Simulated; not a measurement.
## Nb: single-point calculation

Nb (Fm-3m, 1 atom in the cell), computed with DFT, LDA, all-electron LAPW, no spin polarisation.

Figures and captions count atoms from 1; the log counts them from 0 in places.

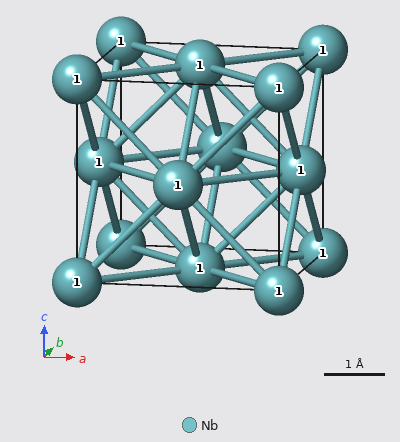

**Figure 1.** The structure (ball-and-stick view of the cell 4 times as large as that of the calculation, set on its symmetry axes, seen slightly off an axis; atoms are numbered from 1 in the order of the input). An atom can appear more than once, as a periodic image.

## Summary

- outcome: converged
- space group (tolerance 0.01 Å): Fm-3m (225)
- electrons in bands (core shells apart): 31
- free energy: −103832.4590 eV
- Fermi energy: 35.534 eV
- pressure: 221.61 GPa
- largest force (length of the vector): under 0.001 eV/Å
- hardware: 1 thread of Arm Neoverse V1, 112 GiB of memory available, shared host
- wall time: 14 s
- peak memory: 0.33 GiB

Settings chosen away from the usual ones: scf.n_extra_bands = 1, magnetization = null. These settings are looser than, or depart from, a standard set-up, so the numbers are not reference values for this system.

## Input file
```yaml
crystal:
  lattice:
    - [0.0, 1.745748259, 1.745748259]
    - [1.745748259, 0.0, 1.745748259]
    - [1.745748259, 1.745748259, 0.0]
  atoms:
    - { symbol: Nb, position: [0.0, 0.0, 0.0] }
kpoints:
  mp_grid: { grid: [18, 18, 18] }
scf:
  occupations: { method: fermi_dirac, width: 0.05 }
  n_extra_bands: 1
hamiltonian:
  xc: lda
  pseudopotentials: { kind: all_electron, lapw: { basis_error: 0.001 } }
output:
  forces: true
  stress: true
  eigenvalues: true
  populations: true
```

Run as:
```bash
dft run input.yaml --threads 1 --pin off --max-ram 2048MiB --backend cpu --events-out ev --progress --plain --runs-dir out
```

## What the program printed
```
Nb: projections on atomic orbitals take those of the free atom 1s2 2s2 2p6 3s2 3p6 3d10 4s2 4p6 4d4 5s1, of charge +0.00 (hamiltonian.pseudopotentials.projection_atoms)
LAPW: plane waves up to 8.816 Å⁻¹, error target 1.0e-3 eV per atom; small_component_spin mean_spin; Nb in spheres of 1.234 Å, 31 of its electrons in bands, Dirac shells [] (how accurate: hamiltonian.pseudopotentials.lapw.basis_error, Limitations)
scf.n_extra_bands = 1 over 16 filled bands (N_el = 31.0): the run solves 17 bands
Engine: dft, aarch64-unknown-linux-gnu
Pseudopotentials: kind: all_electron
Pseudopotential: Nb, LAPW, valence charge 31, lapw/all_electron/scalar/gaussian/Nb, Koelling and Harmon's equation, gaussian nucleus
Functional definition: SPW92
  exchange = slater_x
  correlation = pw_c
Crystal: 1 atoms, lattice volume = 10.641 Å³
Basis set: ecut = 296.10653543849986 eV, 113 PW (Γ), exchange–correlation at level 2
Bands: 17, of which v1, the nominal top of the filled ones, is band 16 counted from 1 (15 counted from 0)
Symmetry: 48 space group operations
Space group: Fm-3m (ITA 225), of the structure as read, at distance tolerance 2.2e-5 Å
k-points: 195 of 5832
Non-local potential: Nb, projectors of the file, none
Initial density: superposition of atomic densities (chi_scale 0.1, normalization cell)
Initial wavefunctions: plane waves of lowest kinetic energy (no species holds an atomic orbital)
Functional: x = slater, c = lda
iter 1 solved again at ethr=1.51e-4 eV; its pass at ethr=1.00e-1 eV (dr2=4.68e-2 eV) is discarded
SCF iter   1: F=—  HF=-103832.601924 eV  |F-HF|=—  |Δ(HF+E_count)|=         —  Δρ=3.21e-2  dr2=4.72e-2  ethr=1.51e-4  ⟨swp⟩=3.0  Hψ=22621  notcnv=0
preconditioner: auto → none  [metal: Δε(μ)=0.005 eV  Ē_g=20.636 eV  σ=0.050 eV  W_gap=0.02  n_scr=8 (ndim 8)  ℏωp=37.8 eV  f_vac=0.000  D(μ)=1.33/eV (n_scr^D=14)  sad-step TF]
SCF iter   2: F=—  HF=-103832.468366 eV  |F-HF|=—  |Δ(HF+E_count)|=   1.34e-1  Δρ=1.59e-2  dr2=1.34e-2  ethr=1.51e-4  ⟨swp⟩=2.2  Hψ=10851  notcnv=0
SCF iter   3: F=—  HF=-103832.459158 eV  |F-HF|=—  |Δ(HF+E_count)|=   9.21e-3  Δρ=4.93e-3  dr2=1.41e-3  ethr=4.32e-5  ⟨swp⟩=2.2  Hψ=10540  notcnv=0
iter 4 solved again at ethr=6.02e-8 eV; its pass at ethr=4.55e-6 eV (dr2=1.87e-5 eV) is discarded
SCF iter   4: F=—  HF=-103832.459052 eV  |F-HF|=—  |Δ(HF+E_count)|=   1.05e-4  Δρ=5.37e-4  dr2=1.86e-5  ethr=6.02e-8  ⟨swp⟩=2.0  Hψ=17606  notcnv=0
SCF iter   5: F=-103832.459048 eV  HF=-103832.459048 eV  |F-HF|=1.12e-8  |Δ(HF+E_count)|=   4.96e-6  Δρ=1.37e-5  dr2=1.44e-8  ethr=5.99e-8  ⟨swp⟩=2.0  Hψ=10440  notcnv=0
SCF 1 converged in 5 iterations: F = -103832.459048 eV  dr2 = 1.44e-8
SCF converged after 5 iterations
Free energy (F): -103832.459048 eV
Harris-Foulkes:  -103832.459048 eV  (|F-HF|=1.12e-8)
Internal energy: -103832.448377 eV  (E = F + TS)
E sigma→0 (E₀):  -103832.453712 eV
Entropy (-TS):   -0.010671 eV (-10.671 meV/atom)
Fermi energy:    35.534146 eV
--- Per-component energies (eV) ---
  E_band       = -4027.835705
  E_kinetic    = 107435.118054
  E_xc         = -3140.690911
  E_electrostatic = -208126.875519  (all electrons and nuclei)
  E_smearing   = -0.010671  (= −TS)
  E_closure    = 0.000000  (closes the sum)
  E_atoms      = -103824.909646  (free atoms, spherical and without spin; not in F)
  Σ components = -103832.459048   (vs F -103832.459048, Δ=0.00e0)
  Basis errors (estimates in eV, not in F): energy 1.9e-4 per atom: plane waves 1.7e-4 (1.3e-4 summed), levels above the bands 1.5e-17, relativity 1.7e-8, radial functions 1.9e-5, core shells 1.1e-12; eigenvalues (radial functions only) 5.9e-7; not estimated: angular momenta, meshes, grids; target (lapw.basis_error) 1.0e-3; muffin-tin radii Nb 1.234 Å
--- Forces (eV/Å), atoms counted from 1 ---
  atom   1  Nb     0.00000000    -0.00000000    -0.00000000
  max |Σ_I F_I| component: 8.87e-31 eV/Å
--- Stress (GPa, compression-positive) ---
      221.613443       0.000000       0.000000
        0.000000     221.613443       0.000000
        0.000000       0.000000     221.613443
  P = ⅓ Tr σ = 221.6134 GPa (2216.134 kbar)
--- Band table (eV; the first three rows and the last of 195) ---
  k-point 0: bands = ["-396.6724", "-305.2930", "-305.2930", "-305.2930", "-155.5259", "-155.5259", "-155.5171", "-155.5171", "-155.5171", "-20.0744", "7.3863", "7.3863", "7.3863", "29.7105", "34.6123", "34.6123", "34.6123"]
  k-point 1: bands = ["-396.6724", "-305.2930", "-305.2930", "-305.2930", "-155.5259", "-155.5259", "-155.5171", "-155.5171", "-155.5171", "-20.0330", "7.1769", "7.3631", "7.3631", "29.9448", "34.4309", "34.7207", "34.7207"]
  k-point 2: bands = ["-396.6724", "-305.2930", "-305.2930", "-305.2930", "-155.5259", "-155.5259", "-155.5171", "-155.5171", "-155.5171", "-19.9121", "6.5924", "7.2968", "7.2968", "30.5257", "34.0758", "35.0026", "35.0026"]
  k-point 194: bands = ["-396.6724", "-305.2930", "-305.2930", "-305.2930", "-155.5259", "-155.5258", "-155.5170", "-155.5169", "-155.5167", "-17.9652", "3.1872", "3.7512", "5.0435", "30.1635", "32.7637", "35.0241", "38.3507"]
--- Löwdin populations: 1 site ---
  site symbol       q [e]
     0     Nb     40.9661
  spilling = 0.000826 (of n_electrons = 41.000000)
```

## File populations.tsv
```
# site	symbol	l	j	q
# orbitals = lowdin
# n_electrons = 41.000000
# spilling = 0.000826
# projection_atom_Nb: 1s2 2s2 2p6 3s2 3p6 3d10 4s2 4p6 4d4 5s1
0	Nb	0_1S	-	1.999987
0	Nb	0_2S	-	1.999487
0	Nb	0_3S	-	1.990853
0	Nb	0_4S	-	1.860952
0	Nb	0_5S	-	0.450583
0	Nb	1_2P	-	5.999994
0	Nb	1_3P	-	5.999318
0	Nb	1_4P	-	5.869512
0	Nb	2_3D	-	9.999870
0	Nb	2_4D	-	4.795580
```
